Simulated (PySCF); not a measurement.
**Run report: CH₅AlO₂ (charge +1), geometry relaxation (part 1 of 3)**

The run: geometry relaxation of CH₅AlO₂, charge +1, multiplicity 2. Method and program: HF/6-31G*, UHF (PySCF 2.14.0).

The atoms were displaced at random from an optimised geometry. The geometry is that of the parent species in another charge or spin state. Figures and captions count atoms from 1; the log counts them from 0 in places.

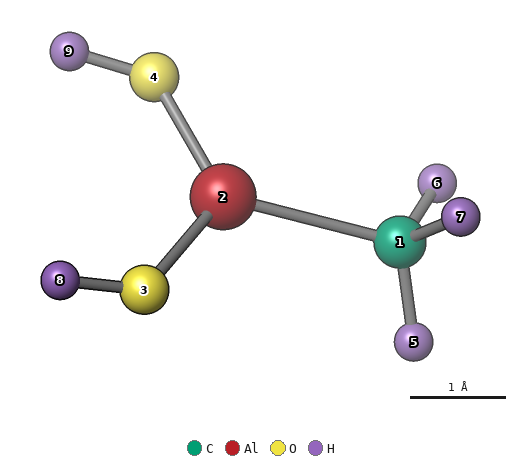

Figure 1. The input geometry (ball-and-stick view, seen at a tilt; atoms are numbered from 1 in the order of the input). Sticks mark near contacts.

## Summary

| quantity | value |
| --- | --- |
| outcome | converged |
| total energy | −432.198358 hartree |
| basis functions | 70 |
| ⟨S²⟩ | 0.757 |
| zero-point energy | 0.063272 hartree |
| wavenumbers, lowest and highest | 7 and 4165 cm⁻¹ |
| hardware | 1 thread of Intel Xeon (Granite Rapids), 32 GiB of memory available, shared host |
| wall time | 78 s |
| peak memory | 0.18 GiB |

## Remarks

Further notes kept with the run: dipole of an ion depends on the origin.

## Input file (input.py)
```python
import numpy
from pyscf import gto, symm
from pyscf.hessian import thermo
from pyscf.geomopt.geometric_solver import kernel as optimise

mol = gto.Mole()
mol.atom = 'geometry.xyz'
mol.basis = '6-31g*'
mol.max_memory = 1860
mol.verbose = 3
mol.charge = 1
mol.spin = 1
mol.build()

mf = mol.UHF()
mf.conv_tol = 1e-10
mf = mf.newton()
converged, mol_eq = optimise(mf, maxsteps=80)
print('converged:', converged)
print(mol_eq.tostring())

mf.reset(mol_eq)
mol = mol_eq
mf.kernel()
e_final = mf.e_tot
print('E(%s) = %.9f' % ('HF', e_final))
hess = mf.Hessian().kernel()
modes = thermo.harmonic_analysis(mol, hess)
print('frequencies (1/cm)', numpy.round(modes['freq_wavenumber'], 1))
symm.geom.TOLERANCE = 1e-3  # for the symmetry number
th = thermo.thermo(mf, modes['freq_au'], 298.15, 101325)
thermo.dump_thermo(mol, th)
```

## File geometry.xyz
```
9

C     -0.027914     1.097576    -1.060836
Al    -0.036545    -0.281161     0.320147
O      0.951865    -1.674189     0.007327
O     -0.922046    -0.119424     1.698230
H     -0.240509     0.717531    -2.056401
H     -0.786495     1.883942    -0.806099
H      0.934839     1.632329    -1.079787
H      1.077944    -2.418292     0.566022
H     -0.993297    -0.747802     2.389650
```

Launch command:
```bash
OMP_NUM_THREADS=1 python input.py
```

## What the program printed
```
[file] SyntaxWarning: invalid escape sequence '\W'
  S = {(paw_set(r)[0], bool(re.search(r"spin_orbit\W+true|paw_fr", str((r.get("files") or {}).get("input") or "")) or re.search("(?i)spin.orbit\W+(value\W+)?(true|yes)|value\W+spin-orbit", json.dumps(r.get("inputs"), default=str)))) for r in records}

#|     Arguments passed to driver run_optimizer():      |#
customengine              <pyscf.geomopt.geometric_solver.PySCFEngine object>
maxiter                   80
----------------------------------------------------------
Custom engine selected.
Bonds will be generated from interatomic distances less than 1.20 times sum of covalent radii
27 internal coordinates being used (instead of 27 Cartesians)
Internal coordinate system (atoms numbered from 1):
Distance 1-2
Distance 1-5
Distance 1-6
Distance 1-7
Distance 2-3
Distance 2-4
Distance 3-8
Distance 4-9
Angle 2-1-5
Angle 2-1-6
Angle 2-1-7
Angle 5-1-6
Angle 5-1-7
Angle 6-1-7
Angle 1-2-4
Angle 3-2-4
Angle 2-3-8
Angle 2-4-9
Out-of-Plane 2-1-3-4
Dihedral 5-1-2-3
Dihedral 5-1-2-4
Dihedral 6-1-2-3
Dihedral 6-1-2-4
Dihedral 7-1-2-3
Dihedral 7-1-2-4
Dihedral 1-2-3-8
Dihedral 4-2-3-8
Dihedral 1-2-4-9
Dihedral 3-2-4-9
Translation-X 1-9
Translation-Y 1-9
Translation-Z 1-9
Rotation-A 1-9
Rotation-B 1-9
Rotation-C 1-9
<class 'geometric.internal.Distance'> : 8
<class 'geometric.internal.Angle'> : 10
<class 'geometric.internal.OutOfPlane'> : 1
<class 'geometric.internal.Dihedral'> : 10
<class 'geometric.internal.TranslationX'> : 1
<class 'geometric.internal.TranslationY'> : 1
<class 'geometric.internal.TranslationZ'> : 1
<class 'geometric.internal.RotationA'> : 1
<class 'geometric.internal.RotationB'> : 1
<class 'geometric.internal.RotationC'> : 1
> ===== Optimization Info: ====
> Job type: Energy minimization
> Maximum number of optimization cycles: 80
> Initial / maximum trust radius (Angstrom): 0.100 / 0.300
> Convergence Criteria:
> Will converge when all 5 criteria are reached:
>  |Delta-E| < 1.00e-06
>  RMS-Grad  < 3.00e-04
>  Max-Grad  < 4.50e-04
>  RMS-Disp  < 1.20e-03
>  Max-Disp  < 1.80e-03
> === End Optimization Info ===

Geometry optimization cycle 1
Cartesian coordinates (Angstrom)
 Atom        New coordinates             dX        dY        dZ
   C  -0.027914   1.097576  -1.060836    0.000000 -0.000000  0.000000
  Al  -0.036545  -0.281161   0.320147    0.000000  0.000000  0.000000
   O   0.951865  -1.674189   0.007327   -0.000000  0.000000  0.000000
   O  -0.922046  -0.119424   1.698230    0.000000  0.000000  0.000000
   H  -0.240509   0.717531  -2.056401    0.000000  0.000000  0.000000
   H  -0.786495   1.883942  -0.806099    0.000000  0.000000  0.000000
   H   0.934839   1.632329  -1.079787    0.000000  0.000000  0.000000
   H   1.077944  -2.418292   0.566022    0.000000  0.000000  0.000000
   H  -0.993297  -0.747802   2.389650    0.000000  0.000000  0.000000

WARN: Mole.unit (angstrom) is changed to Bohr

WARN: HOMO -0.358016769675467 >= LUMO -0.358016769675467

converged SCF energy = -432.141870079523  <S^2> = 0.75494022  2S+1 = 2.0049341
--------------- SecondOrderUHF_Scanner gradients ---------------
         x                y                z
0 C     0.0067931908    -0.1146818418     0.0789218042
1 Al    -0.0301330331     0.0992699946    -0.0476221360
2 O     0.0232823441    -0.0546814946     0.0154103209
3 O     0.0051010064    -0.0235159160     0.0142236340
4 H     0.0002033089     0.0245627513    -0.0085318897
5 H    -0.0023438635     0.0299212254    -0.0171612576
6 H    -0.0051614068     0.0234718849    -0.0157230363
7 H    -0.0005620746     0.0080796866    -0.0076679569
8 H     0.0028205278     0.0075737095    -0.0118494827
----------------------------------------------
cycle 1: E = -432.14187008  dE = -432.142  norm(grad) = 0.200086
Step    0 : Gradient = 6.670e-02/1.394e-01 (rms/max) Energy = -432.1418700795
Hessian Eigenvalues: 2.30000e-02 2.30000e-02 2.30000e-02 ... 4.32578e-01 6.02465e-01 6.07261e-01

Geometry optimization cycle 2
Cartesian coordinates (Angstrom)
 Atom        New coordinates             dX        dY        dZ
   C  -0.008872   1.103042  -1.089719    0.019042  0.005466 -0.028883
  Al  -0.061403  -0.303173   0.387926   -0.024858 -0.022012  0.067779
   O   0.942953  -1.564709  -0.083934   -0.008912  0.109480 -0.091261
   O  -0.967947  -0.091800   1.749747   -0.045901  0.027624  0.051517
   H  -0.217432   0.617130  -2.040019    0.023077 -0.100401  0.016382
   H  -0.778507   1.827531  -0.784355    0.007988 -0.056411  0.021744
   H   0.987622   1.550609  -1.040196    0.052783 -0.081720  0.039591
   H   1.132199  -2.351443   0.407774    0.054255  0.066849 -0.158248
   H  -1.070770  -0.696676   2.471029   -0.077473  0.051126  0.081379
converged SCF energy = -432.17317586446  <S^2> = 0.75536074  2S+1 = 2.0053536
--------------- SecondOrderUHF_Scanner gradients ---------------
         x                y                z
0 C     0.0021422143    -0.0646112807     0.0479417145
1 Al    -0.0127422624     0.0524034791    -0.0303850050
2 O     0.0105744951    -0.0213241481     0.0032702939
3 O     0.0011875858    -0.0100065703     0.0083055366
4 H    -0.0010547835     0.0115977370    -0.0091144364
5 H    -0.0002872085     0.0156426192    -0.0090976345
6 H    -0.0003359014     0.0144731829    -0.0079876257
7 H    -0.0017779924     0.0026705076     0.0003549354
8 H     0.0022938531    -0.0008455268    -0.0032877788
----------------------------------------------
cycle 2: E = -432.173175864  dE = -0.0313058  norm(grad) = 0.109105
Step    1 : Displace = 1.086e-01/1.802e-01 (rms/max) Trust = 1.000e-01 (=) Grad = 3.637e-02/8.048e-02 (rms/max) E (change) = -432.1731758645 (-3.131e-02) Quality = 1.113
Hessian Eigenvalues: 2.30000e-02 2.30000e-02 2.30001e-02 ... 4.33775e-01 6.03098e-01 6.10681e-01

Geometry optimization cycle 3
Cartesian coordinates (Angstrom)
 Atom        New coordinates             dX        dY        dZ
   C   0.007480   1.118566  -1.118645    0.016352  0.015524 -0.028927
  Al  -0.070223  -0.348647   0.453011   -0.008820 -0.045475  0.065086
   O   0.947323  -1.473061  -0.178338    0.004370  0.091648 -0.094405
   O  -1.013118  -0.030489   1.765048   -0.045171  0.061311  0.015301
   H  -0.197890   0.498240  -1.976918    0.019542 -0.118891  0.063101
   H  -0.783424   1.740628  -0.719231   -0.004917 -0.086903  0.065124
   H   1.027677   1.441576  -0.969761    0.040055 -0.109033  0.070434
   H   1.232044  -2.302454   0.186571    0.099845  0.048989 -0.221203
   H  -1.192026  -0.553848   2.536516   -0.121256  0.142829  0.065488
converged SCF energy = -432.191125047844  <S^2> = 0.75705567  2S+1 = 2.0070433
--------------- SecondOrderUHF_Scanner gradients ---------------
         x                y                z
0 C     0.0027569366    -0.0138213052     0.0069766347
1 Al     0.0009463767     0.0151162091    -0.0165750987
2 O    -0.0019945140     0.0032106390     0.0000035311
3 O    -0.0013612064    -0.0024143647     0.0054158176
4 H    -0.0004839591     0.0006685100     0.0000870261
5 H     0.0008553592    -0.0003360701     0.0005694360
6 H    -0.0008692998     0.0008938247     0.0006578683
7 H    -0.0016241011    -0.0003473886     0.0033620027
8 H     0.0017744078    -0.0029700541    -0.0004972178
----------------------------------------------
cycle 3: E = -432.191125048  dE = -0.0179492  norm(grad) = 0.0288592
Step    2 : Displace = 1.416e-01/2.500e-01 (rms/max) Trust = 1.414e-01 (+) Grad = 9.620e-03/2.245e-02 (rms/max) E (change) = -432.1911250478 (-1.795e-02) Quality = 1.033
Hessian Eigenvalues: 2.29998e-02 2.30000e-02 2.30001e-02 ... 4.34749e-01 6.03343e-01 6.11445e-01

Geometry optimization cycle 4
Cartesian coordinates (Angstrom)
 Atom        New coordinates             dX        dY        dZ
   C  -0.002463   1.138524  -1.115831   -0.009942  0.019958  0.002814
  Al  -0.049326  -0.414942   0.485530    0.020897 -0.066295  0.032518
   O   0.976272  -1.508896  -0.189056    0.028949 -0.035835 -0.010718
   O  -1.020526   0.001582   1.742481   -0.007408  0.032071 -0.022567
   H  -0.204008   0.493786  -1.955494   -0.006118 -0.004454  0.021425
   H  -0.799980   1.726507  -0.687733   -0.016556 -0.014120  0.031498
   H   1.021953   1.433298  -0.953252   -0.005724 -0.008278  0.016509
   H   1.307727  -2.350173   0.101267    0.075683 -0.047719 -0.085305
   H  -1.271807  -0.429177   2.550341   -0.079781  0.124671  0.013825
converged SCF energy = -432.195264636439  <S^2> = 0.75741277  2S+1 = 2.0073991
--------------- SecondOrderUHF_Scanner gradients ---------------
         x                y                z
0 C     0.0020365990     0.0005898292    -0.0026229699
1 Al    -0.0014867897     0.0092402592    -0.0065754180
2 O     0.0005744146     0.0010936797    -0.0022927853
3 O    -0.0013653194     0.0000159298     0.0030117237
4 H     0.0003987580    -0.0012813883     0.0018114216
5 H     0.0002412351    -0.0029391970     0.0019985806
6 H    -0.0007514964    -0.0024532384     0.0012713223
7 H    -0.0005379603    -0.0014111498     0.0025110920
8 H     0.0008905591    -0.0028547244     0.0008870329
----------------------------------------------
cycle 4: E = -432.195264636  dE = -0.00413959  norm(grad) = 0.0142902
Step    3 : Displace = 7.439e-02/1.427e-01 (rms/max) Trust = 2.000e-01 (+) Grad = 4.763e-03/1.144e-02 (rms/max) E (change) = -432.1952646364 (-4.140e-03) Quality = 1.438
Hessian Eigenvalues: 2.29895e-02 2.30001e-02 2.30002e-02 ... 4.33477e-01 6.03245e-01 6.11335e-01

Geometry optimization cycle 5
Cartesian coordinates (Angstrom)
 Atom        New coordinates             dX        dY        dZ
   C  -0.022846   1.145989  -1.086740   -0.020384  0.007465  0.029092
  Al  -0.011764  -0.521442   0.527921    0.037562 -0.106500  0.042391
   O   1.013387  -1.585079  -0.172986    0.037115 -0.076183  0.016071
   O  -1.012229   0.023615   1.699923    0.008296  0.022033 -0.042558
   H  -0.224342   0.527276  -1.946511   -0.020334  0.033489  0.008983
   H  -0.819197   1.733422  -0.661751   -0.019216  0.006915  0.025982
   H   0.999314   1.461808  -0.949553   -0.022639  0.028510  0.003699
   H   1.391474  -2.429211   0.033644    0.083747 -0.079038 -0.067623
   H  -1.355955  -0.265868   2.534305   -0.084147  0.163309 -0.016036
converged SCF energy = -432.197934376344  <S^2> = 0.75678293  2S+1 = 2.0067715
--------------- SecondOrderUHF_Scanner gradients ---------------
         x                y                z
0 C    -0.0004232376     0.0037483745    -0.0014407403
1 Al     0.0002379908    -0.0007016798     0.0004290982
2 O     0.0000111201     0.0015830431    -0.0017454732
3 O    -0.0005840080     0.0013243678     0.0001907280
4 H     0.0008421081    -0.0003913626     0.0003955675
5 H     0.0001738929    -0.0016535111     0.0002257781
6 H    -0.0000363157    -0.0017338724    -0.0003546249
7 H    -0.0004267858    -0.0006593818     0.0014767361
8 H     0.0002052351    -0.0015159777     0.0008229305
----------------------------------------------
cycle 5: E = -432.197934376  dE = -0.00266974  norm(grad) = 0.00612415
Step    4 : Displace = 9.497e-02/1.750e-01 (rms/max) Trust = 2.828e-01 (+) Grad = 2.041e-03/4.038e-03 (rms/max) E (change) = -432.1979343763 (-2.670e-03) Quality = 1.207
Hessian Eigenvalues: 2.29624e-02 2.30001e-02 2.30002e-02 ... 4.32784e-01 6.03054e-01 6.10302e-01

Geometry optimization cycle 6
Cartesian coordinates (Angstrom)
 Atom        New coordinates             dX        dY        dZ
   C  -0.029514   1.144086  -1.073562   -0.006667 -0.001903  0.013178
  Al   0.000748  -0.553297   0.535961    0.012511 -0.031855  0.008040
   O   1.026100  -1.615524  -0.163515    0.012713 -0.030446  0.009471
   O  -1.007007   0.031828   1.678453    0.005222  0.008213 -0.021470
   H  -0.236863   0.536527  -1.940501   -0.012521  0.009251  0.006010
   H  -0.824511   1.733071  -0.646402   -0.005314 -0.000351  0.015350
   H   0.989380   1.475180  -0.942054   -0.009934  0.013373  0.007498
   H   1.419835  -2.458199   0.013923    0.028361 -0.028989 -0.019721
   H  -1.380326  -0.203162   2.515950   -0.024371  0.062706 -0.018356
converged SCF energy = -432.198191278068  <S^2> = 0.75661145  2S+1 = 2.0066006
--------------- SecondOrderUHF_Scanner gradients ---------------
         x                y                z
0 C    -0.0002470605     0.0021128452    -0.0011294053
1 Al    -0.0002060446    -0.0016920946     0.0020671674
2 O     0.0008326313     0.0003432971    -0.0018397467
3 O    -0.0004852645     0.0013281851    -0.0000840435
4 H     0.0001809997    -0.0001291376    -0.0001334833
5 H    -0.0001600088    -0.0003535134     0.0000337670
6 H     0.0002347418    -0.0004894892    -0.0001071684
7 H    -0.0003389644    -0.0003225425     0.0009724233
8 H     0.0001889701    -0.0007975499     0.0002204895
----------------------------------------------
cycle 6: E = -432.198191278  dE = -0.000256902  norm(grad) = 0.00464672
Step    5 : Displace = 3.477e-02/6.547e-02 (rms/max) Trust = 3.000e-01 (+) Grad = 1.549e-03/2.679e-03 (rms/max) E (change) = -432.1981912781 (-2.569e-04) Quality = 1.217
Hessian Eigenvalues: 2.28366e-02 2.29999e-02 2.30016e-02 ... 4.31616e-01 6.02577e-01 6.08926e-01

Geometry optimization cycle 7
Cartesian coordinates (Angstrom)
 Atom        New coordinates             dX        dY        dZ
   C  -0.030981   1.140506  -1.067315   -0.001468 -0.003580  0.006246
  Al   0.004097  -0.560293   0.535442    0.003349 -0.006996 -0.000519
   O   1.028430  -1.623631  -0.159211    0.002331 -0.008107  0.004304
   O  -1.005168   0.033886   1.670275    0.001839  0.002059 -0.008178
   H  -0.240841   0.536201  -1.935786   -0.003978 -0.000326  0.004715
   H  -0.825035   1.730239  -0.639239   -0.000524 -0.002832  0.007163
   H   0.985852   1.478618  -0.937706   -0.003528  0.003438  0.004349
   H   1.429832  -2.465198   0.003279    0.009998 -0.006999 -0.010643
   H  -1.388343  -0.179819   2.508513   -0.008018  0.023343 -0.007436
converged SCF energy = -432.198258399819  <S^2> = 0.75657182  2S+1 = 2.0065611
--------------- SecondOrderUHF_Scanner gradients ---------------
         x                y                z
0 C    -0.0000223099     0.0009406183    -0.0009375080
1 Al     0.0000744114    -0.0018732808     0.0016621404
2 O     0.0005815080     0.0003421333    -0.0013557440
3 O    -0.0003880998     0.0011222410    -0.0000978010
4 H    -0.0000926554     0.0000870376    -0.0000824673
5 H    -0.0000334081     0.0000365787    -0.0000482357
6 H     0.0000235734     0.0000209199     0.0000761887
7 H    -0.0002947257    -0.0001749263     0.0007429969
8 H     0.0001517061    -0.0005013218     0.0000404300
----------------------------------------------
cycle 7: E = -432.1982584  dE = -6.71218e-05  norm(grad) = 0.00356854
Step    6 : Displace = 1.219e-02/2.446e-02 (rms/max) Trust = 3.000e-01 (=) Grad = 1.190e-03/2.505e-03 (rms/max) E (change) = -432.1982583998 (-6.712e-05) Quality = 1.529
Hessian Eigenvalues: 2.20502e-02 2.29994e-02 2.30035e-02 ... 4.30279e-01 6.02258e-01 6.09261e-01

Geometry optimization cycle 8
Cartesian coordinates (Angstrom)
 Atom        New coordinates             dX        dY        dZ
   C  -0.031280   1.133623  -1.058903   -0.000299 -0.006883  0.008412
  Al   0.005287  -0.561246   0.532496    0.001190 -0.000953 -0.002946
   O   1.028124  -1.627353  -0.154579   -0.000307 -0.003722  0.004632
   O  -1.004493   0.035041   1.663430    0.000675  0.001155 -0.006845
   H  -0.242527   0.529281  -1.927071   -0.001686 -0.006920  0.008716
   H  -0.824910   1.724460  -0.630992    0.000126 -0.005779  0.008247
   H   0.983827   1.478274  -0.931818   -0.002025 -0.000343  0.005888
   H   1.441244  -2.466920  -0.016645    0.011412 -0.001723 -0.019925
   H  -1.397430  -0.154651   2.502334   -0.009087  0.025168 -0.006179
converged SCF energy = -432.198328719888  <S^2> = 0.75657775  2S+1 = 2.006567
--------------- SecondOrderUHF_Scanner gradients ---------------
         x                y                z
0 C     0.0001731141    -0.0005258199    -0.0003685495
1 Al     0.0000823185    -0.0010325079     0.0006692607
2 O     0.0003668760     0.0000915502    -0.0006690791
3 O    -0.0001870907     0.0006416115    -0.0000415923
4 H    -0.0002793476     0.0001917569    -0.0000383726
5 H     0.0000301127     0.0003658582    -0.0000270463
6 H    -0.0000932108     0.0004428469     0.0002208635
7 H    -0.0001647879    -0.0000298735     0.0003591425
8 H     0.0000720157    -0.0001454223    -0.0001046269
----------------------------------------------
cycle 8: E = -432.19832872  dE = -7.03201e-05  norm(grad) = 0.00192399
Step    7 : Displace = 1.399e-02/2.663e-02 (rms/max) Trust = 3.000e-01 (=) Grad = 6.413e-04/1.233e-03 (rms/max) E (change) = -432.1983287199 (-7.032e-05) Quality = 1.310
Hessian Eigenvalues: 2.07798e-02 2.29988e-02 2.30027e-02 ... 4.29909e-01 6.02329e-01 6.09705e-01

Geometry optimization cycle 9
Cartesian coordinates (Angstrom)
 Atom        New coordinates             dX        dY        dZ
   C  -0.030263   1.129965  -1.055809    0.001017 -0.003658  0.003094
  Al   0.003654  -0.556832   0.531309   -0.001633  0.004414 -0.001188
   O   1.025495  -1.623404  -0.153498   -0.002629  0.003949  0.001081
   O  -1.005655   0.033964   1.664371   -0.001162 -0.001077  0.000941
   H  -0.240095   0.521863  -1.921783    0.002432 -0.007418  0.005287
   H  -0.824434   1.721157  -0.629652    0.000476 -0.003304  0.001340
   H   0.985122   1.474144  -0.929943    0.001294 -0.004130  0.001874
   H   1.444891  -2.461830  -0.030363    0.003647  0.005091 -0.013718
   H  -1.400873  -0.148517   2.503622   -0.003442  0.006133  0.001288
converged SCF energy = -432.198350846067  <S^2> = 0.75661911  2S+1 = 2.0066082
```
